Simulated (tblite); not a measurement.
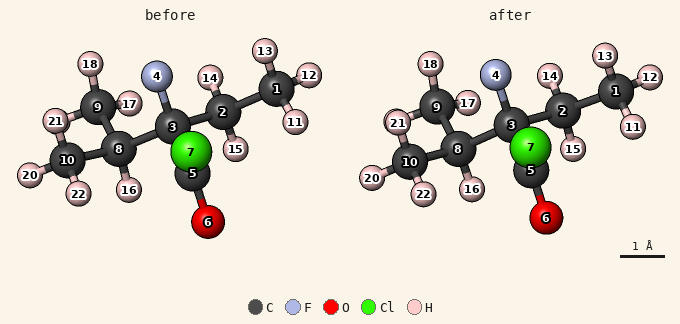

The structure of C$_{7}$H$_{12}$ClFO before (left) and after (right) a relaxation, at one scale.

The picture is a ball-and-stick view, seen from a free direction.

Level of theory: tblite 0.8.0, GFN2-xTB geometry optimisation, gas phase. 

**Describe what moved and what it gained.**

After 63 geometry steps the energy has fallen by 5.12 kcal/mol. An H atom moves most after the best rigid fit: 0.12 Å. By element the largest moves are H 0.12 Å, O 0.12 Å, Cl 0.11 Å, C 0.09 Å, F 0.05 Å. Near-neighbour distances that change, for instance: C–O 1.241 → 1.188 Å, C–F 1.360 → 1.381 Å, C–C 1.547 → 1.529 Å, C–Cl 1.733 → 1.750 Å. Among the angles between lasting bonds that change: O–C–Cl 124.7° → 120.8°, C–C–H 105.9° → 109.2°, C–C–H 111.4° → 108.2°.
